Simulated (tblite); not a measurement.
# Geometry relaxation, with input and output: C₄H₁₀Cl₂OSi (part 1 of 2)

The run: geometry relaxation of C₄H₁₀Cl₂OSi. Method and program: GFN2-xTB geometry optimisation, gas phase (tblite 0.8.0).

It belongs to a series of runs on one base structure; here: Si replaced by C.

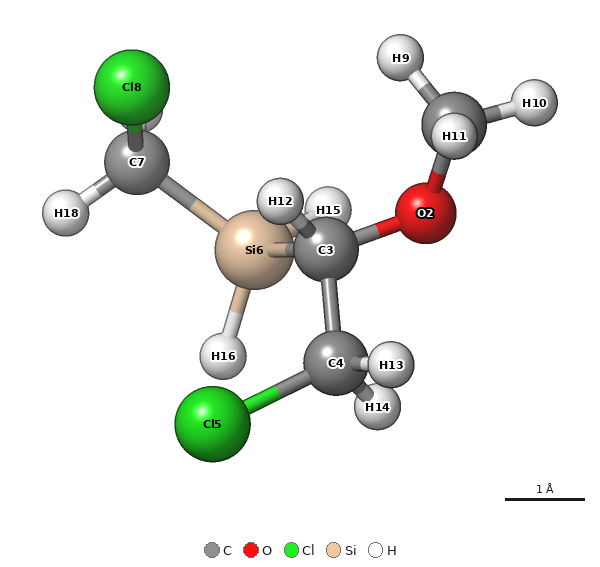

Figure 1. The structure as given in the input (ball-and-stick view, seen at a tilt; atoms are numbered from 1 in the order of the input).

## The input
```
{"job": {"kind": "relax", "xc": "GFN2-xTB", "basis": "xTB"}, "charge": 0, "multiplicity": 1}
C      1.740700     1.718800    -0.034600
O      1.339500     0.523900    -0.602900
C      0.516100    -0.234600     0.191900
C      1.149800    -1.587700     0.314400
Cl     0.203900    -2.727300     1.320400
Si    -1.072000    -0.501100    -0.810900
C     -2.554400     0.201400     0.070500
Cl    -2.066200     1.132300     1.524900
H      0.852800     2.363900     0.177300
H      2.374300     2.237900    -0.767400
H      2.322000     1.598400     0.898000
H      0.250300     0.224700     1.164900
H      2.171100    -1.416700     0.727200
H      1.305000    -2.007500    -0.714200
H     -0.915100     0.208200    -2.090800
H     -1.287100    -1.914400    -1.091800
H     -3.119600     0.839300    -0.634000
H     -3.219800    -0.653300     0.345400
```

The first line tells a small driver script what to run in tblite; the rest is the geometry in Å.

Run on 1 CPU thread, shared host.

Run as:
```bash
OMP_NUM_THREADS=1 python <driver script> task.json out
```

## Log
```
step      E/eV     max force
  0    -776.02099    2.342
  1    -776.20655    0.723
  2    -776.26424    0.559
  3    -776.31686    0.594
  4    -776.35421    0.558
  5    -776.37697    0.356
  6    -776.39066    0.305
  7    -776.40133    0.269
  8    -776.41037    0.243
  9    -776.41837    0.204
 10    -776.42595    0.219
 11    -776.43187    0.179
 12    -776.43518    0.123
 13    -776.43685    0.085
 14    -776.43815    0.106
 15    -776.43967    0.108
 16    -776.44125    0.104
 17    -776.44259    0.091
 18    -776.44369    0.086
 19    -776.44472    0.086
 20    -776.44570    0.065
 21    -776.44650    0.069
 22    -776.44715    0.060
 23    -776.44778    0.067
 24    -776.44849    0.063
 25    -776.44924    0.062
 26    -776.44995    0.054
 27    -776.45069    0.073
 28    -776.45159    0.081
 29    -776.45271    0.105
 30    -776.45390    0.101
 31    -776.45505    0.084
 32    -776.45620    0.098
 33    -776.45758    0.094
 34    -776.45933    0.130
 35    -776.46135    0.139
 36    -776.46337    0.108
 37    -776.46522    0.102
 38    -776.46704    0.113
 39    -776.46905    0.123
 40    -776.47106    0.104
 41    -776.47247    0.096
 42    -776.47361    0.109
 43    -776.47493    0.083
 44    -776.47705    0.077
 45    -776.47985    0.133
 46    -776.48481    0.198
 47    -776.48897    0.156
 48    -776.49364    0.116
 49    -776.49533    0.194
 50    -776.49873    0.197
 51    -776.50105    0.119
 52    -776.50453    0.098
 53    -776.50552    0.095
 54    -776.50865    0.148
 55    -776.51198    0.143
 56    -776.51554    0.128
 57    -776.51781    0.118
 58    -776.51995    0.137
 59    -776.52203    0.097
 60    -776.52350    0.066
 61    -776.52422    0.055
 62    -776.52534    0.059
 63    -776.52600    0.059
 64    -776.52668    0.055
 65    -776.52748    0.048
 66    -776.52862    0.078
 67    -776.52974    0.092
 68    -776.53062    0.066
 69    -776.53129    0.060
 70    -776.53201    0.056
 71    -776.53340    0.091
 72    -776.53462    0.094
 73    -776.53556    0.066
 74    -776.53606    0.061
 75    -776.53644    0.041
 76    -776.53690    0.051
 77    -776.53742    0.052
 78    -776.53793    0.049
 79    -776.53835    0.045
 80    -776.53878    0.044
 81    -776.53936    0.047
 82    -776.54006    0.049
 83    -776.54063    0.051
 84    -776.54104    0.048
 85    -776.54135    0.057
 86    -776.54162    0.060
 87    -776.54193    0.057
 88    -776.54229    0.046
 89    -776.54268    0.050
 90    -776.54308    0.050
 91    -776.54355    0.049
 92    -776.54426    0.058
 93    -776.54516    0.074
 94    -776.54598    0.063
 95    -776.54656    0.059
 96    -776.54699    0.051
 97    -776.54741    0.036
 98    -776.54787    0.038
 99    -776.54828    0.056
100    -776.54863    0.058
101    -776.54908    0.065
102    -776.54983    0.066
103    -776.55095    0.049
104    -776.55161    0.052
105    -776.55207    0.049
106    -776.55250    0.044
107    -776.55301    0.050
108    -776.55354    0.049
109    -776.55410    0.075
110    -776.55466    0.076
111    -776.55527    0.075
112    -776.55590    0.056
113    -776.55645    0.061
114    -776.55694    0.072
115    -776.55752    0.070
116    -776.55817    0.063
117    -776.55878    0.062
118    -776.55932    0.056
119    -776.55978    0.059
120    -776.56043    0.064
121    -776.56135    0.080
122    -776.56217    0.095
123    -776.56229    0.114
124    -776.56324    0.059
125    -776.56372    0.054
126    -776.56503    0.068
127    -776.56600    0.079
128    -776.56755    0.120
129    -776.56877    0.107
130    -776.57059    0.077
131    -776.57178    0.096
132    -776.57321    0.072
133    -776.57448    0.058
134    -776.57459    0.161
135    -776.57521    0.151
136    -776.57618    0.064
137    -776.57662    0.034
138    -776.57710    0.036
139    -776.57727    0.028
140    -776.57745    0.030
141    -776.57764    0.034
142    -776.57787    0.035
143    -776.57812    0.031
144    -776.57848    0.040
145    -776.57897    0.048
146    -776.57954    0.050
147    -776.58002    0.051
148    -776.58035    0.045
149    -776.58063    0.038
150    -776.58096    0.050
151    -776.58131    0.038
152    -776.58167    0.062
153    -776.58198    0.049
154    -776.58226    0.037
155    -776.58254    0.033
156    -776.58294    0.045
157    -776.58337    0.034
158    -776.58362    0.034
159    -776.58375    0.024
160    -776.58385    0.022
161    -776.58395    0.021
162    -776.58404    0.019
163    -776.58414    0.023
164    -776.58424    0.023
165    -776.58433    0.022
166    -776.58442    0.021
167    -776.58454    0.026
168    -776.58469    0.029
169    -776.58487    0.030
170    -776.58504    0.025
171    -776.58520    0.024
172    -776.58534    0.023
173    -776.58549    0.023
174    -776.58564    0.025
175    -776.58582    0.024
176    -776.58599    0.025
177    -776.58613    0.022
178    -776.58627    0.023
179    -776.58640    0.023
180    -776.58653    0.026
181    -776.58666    0.037
182    -776.58680    0.035
183    -776.58699    0.036
184    -776.58716    0.031
185    -776.58738    0.033
186    -776.58761    0.031
187    -776.58780    0.027
188    -776.58793    0.030
189    -776.58803    0.027
190    -776.58813    0.020
191    -776.58820    0.014
192    -776.58825    0.014
193    -776.58827    0.014
194    -776.58829    0.010
195    -776.58831    0.008
```

## Trajectory as extended XYZ (Å, eV, eV/Å), 12 of the 196 frames kept, from step=0 to step=195
```
18
Properties=species:S:1:pos:R:3:forces:R:3 step=0 energy=-776.02099
C     1.7407    1.7188   -0.0346    0.0490   1.2580   0.2320
O     1.3395    0.5239   -0.6029    1.1370   0.6530  -0.8550
C     0.5161   -0.2346    0.1919   -2.0710  -0.9330   0.5710
C     1.1498   -1.5877    0.3144    1.5750  -0.5020   0.0290
Cl    0.2039   -2.7273    1.3204    0.4120   0.5030  -0.4150
Si   -1.0720   -0.5011   -0.8109    0.3400  -0.1260  -1.1080
C    -2.5544    0.2014    0.0705   -1.3500  -0.2390   0.0630
Cl   -2.0662    1.1323    1.5249   -0.5470  -0.1150  -0.3000
H     0.8528    2.3639    0.1773    0.4930  -0.2320  -0.0050
H     2.3743    2.2379   -0.7674   -0.1660  -0.1600   0.1470
H     2.3220    1.5984    0.8980   -0.2010  -0.1010  -0.1880
H     0.2503    0.2247    1.1649    0.6880  -0.2250  -0.2420
H     2.1711   -1.4167    0.7272   -0.5000  -0.5900   0.1520
H     1.3050   -2.0075   -0.7142   -0.3030   0.1260   0.9040
H    -0.9151    0.2082   -2.0908    0.0460  -0.0390   0.0930
H    -1.2871   -1.9144   -1.0918   -0.1140  -0.1230  -0.0300
H    -3.1196    0.8393   -0.6340    0.1700  -0.0920   0.7280
H    -3.2198   -0.6533    0.3454    0.3410   0.9370   0.2220
18
Properties=species:S:1:pos:R:3:forces:R:3 step=18 energy=-776.44369
C     1.7456    1.7655   -0.0282    0.0120  -0.0110  -0.0050
O     1.3736    0.5673   -0.6613   -0.0580  -0.0220   0.0430
C     0.5317   -0.2905    0.1133   -0.0030  -0.0390  -0.0050
C     1.2593   -1.6139    0.3203   -0.0290  -0.0380   0.0280
Cl    0.2355   -2.6747    1.3010   -0.0070  -0.0100   0.0310
Si   -1.1042   -0.5051   -0.8780   -0.0110  -0.0160  -0.0280
C    -2.6302    0.1975    0.0644    0.0610  -0.0080   0.0000
Cl   -2.1689    1.1669    1.4921   -0.0060   0.0180  -0.0160
H     0.8753    2.3899    0.2010   -0.0240  -0.0260   0.0150
H     2.3841    2.2910   -0.7348    0.0340   0.0300  -0.0230
H     2.3057    1.5812    0.8951   -0.0020  -0.0180   0.0190
H     0.3500    0.1505    1.1010    0.0250   0.0300  -0.0600
H     2.2082   -1.4826    0.8430   -0.0150   0.0160   0.0150
H     1.4309   -2.1231   -0.6268    0.0420   0.0660  -0.0350
H    -0.9208    0.2381   -2.1223   -0.0120   0.0450  -0.0130
H    -1.3881   -1.9152   -1.1511   -0.0130  -0.0020   0.0030
H    -3.2170    0.8580   -0.5701   -0.0020  -0.0410   0.0120
H    -3.2794   -0.5948    0.4296    0.0090   0.0260   0.0200
18
Properties=species:S:1:pos:R:3:forces:R:3 step=35 energy=-776.46135
C     1.7443    1.7210   -0.0250    0.0100   0.0340   0.0250
O     1.3473    0.5521   -0.6970   -0.0250   0.0300   0.0690
C     0.5055   -0.3027    0.0817    0.0480  -0.0320   0.0200
C     1.2687   -1.5945    0.3544   -0.0370  -0.0480  -0.0180
Cl    0.2271   -2.7338    1.2344    0.0570   0.1220  -0.0330
Si   -1.1188   -0.5025   -0.9243    0.0070  -0.0150  -0.0080
C    -2.6049    0.1844    0.0862   -0.0580   0.0180   0.0220
Cl   -2.1020    1.3088    1.3780    0.0180   0.0410   0.0010
H     0.8764    2.3325    0.2448    0.0030   0.0220   0.0140
H     2.3770    2.2830   -0.7093    0.0130  -0.0330  -0.0370
H     2.3106    1.4891    0.8842    0.0240   0.0070  -0.0020
H     0.2866    0.1795    1.0411    0.0410  -0.0400   0.0180
H     2.1652   -1.4146    0.9562   -0.1160  -0.0400  -0.0210
H     1.5513   -2.0743   -0.5829    0.0100   0.0360   0.0100
H    -0.9590    0.3180   -2.1225    0.0020   0.0040  -0.0220
H    -1.4190   -1.8967   -1.2406   -0.0190  -0.0320  -0.0130
H    -3.2820    0.7520   -0.5467   -0.0170  -0.0180  -0.0490
H    -3.1829   -0.5948    0.5757    0.0380  -0.0560   0.0260
18
Properties=species:S:1:pos:R:3:forces:R:3 step=53 energy=-776.50552
C     1.7955    1.7154    0.0198    0.0050  -0.0580  -0.0120
O     1.2684    0.6119   -0.6756   -0.0110  -0.0530   0.0040
C     0.4583   -0.2834    0.0859    0.0260  -0.0150  -0.0090
C     1.2297   -1.5715    0.3656    0.0000   0.0320  -0.0320
Cl    0.1121   -2.7719    1.0385    0.0310   0.0410   0.0080
Si   -1.1344   -0.5042   -0.9785    0.0410   0.0230   0.0820
C    -2.5730    0.1192    0.1240   -0.0470  -0.0170  -0.0100
Cl   -2.0982    1.6263    0.9563   -0.0660  -0.0180  -0.0370
H     1.0019    2.3736    0.3917   -0.0020  -0.0550   0.0170
H     2.3994    2.2582   -0.7055    0.0140   0.0230   0.0160
H     2.4288    1.4027    0.8559    0.0120   0.0000   0.0390
H     0.1961    0.1735    1.0499    0.0510   0.0010  -0.0740
H     2.0394   -1.4360    1.0871   -0.0600   0.0400  -0.0120
H     1.6400   -1.9791   -0.5578   -0.0400   0.0050  -0.0310
H    -0.9939    0.3810   -2.1313    0.0100  -0.0060   0.0020
H    -1.4678   -1.8751   -1.3670    0.0560   0.0110   0.0150
H    -3.4524    0.3574   -0.4673   -0.0360   0.0060   0.0220
H    -2.8586   -0.5918    0.8968    0.0160   0.0400   0.0120
18
Properties=species:S:1:pos:R:3:forces:R:3 step=71 energy=-776.53340
C     1.8587    1.6789    0.0570   -0.0060   0.0110  -0.0080
O     1.2898    0.6252   -0.6793   -0.0010   0.0050  -0.0140
C     0.4566   -0.2522    0.0711   -0.0270   0.0130  -0.0050
C     1.2044   -1.5542    0.3394   -0.0250   0.0450  -0.0220
Cl    0.0765   -2.7236    1.0393    0.0050  -0.0230   0.0400
Si   -1.1481   -0.4673   -0.9743    0.0850  -0.0320   0.0090
C    -2.6060    0.0792    0.1398    0.0030   0.0330  -0.0220
Cl   -2.3029    1.7575    0.6738   -0.0030  -0.0150  -0.0110
H     1.0783    2.3122    0.4938    0.0260   0.0170   0.0260
H     2.4413    2.2645   -0.6519    0.0130   0.0040   0.0070
H     2.5167    1.3160    0.8547   -0.0040  -0.0160  -0.0050
H     0.2091    0.2091    1.0360    0.0130   0.0000  -0.0190
H     2.0285   -1.4284    1.0447   -0.0160   0.0110  -0.0210
H     1.5821   -1.9660   -0.5964   -0.0130  -0.0180   0.0130
H    -1.0462    0.4312   -2.1211    0.0000   0.0100   0.0350
H    -1.3790   -1.8523   -1.3822   -0.0240  -0.0130  -0.0140
H    -3.5488    0.0913   -0.3998   -0.0080  -0.0130   0.0410
H    -2.7198   -0.5150    1.0435   -0.0190  -0.0210  -0.0280
```

Run time: the GFN2-xTB geometry optimisation behind this (18 atoms in its input) took 1.9 s on one thread of Arm Neoverse V1, with a peak memory of 0.18 GiB. The machine was shared with other jobs.
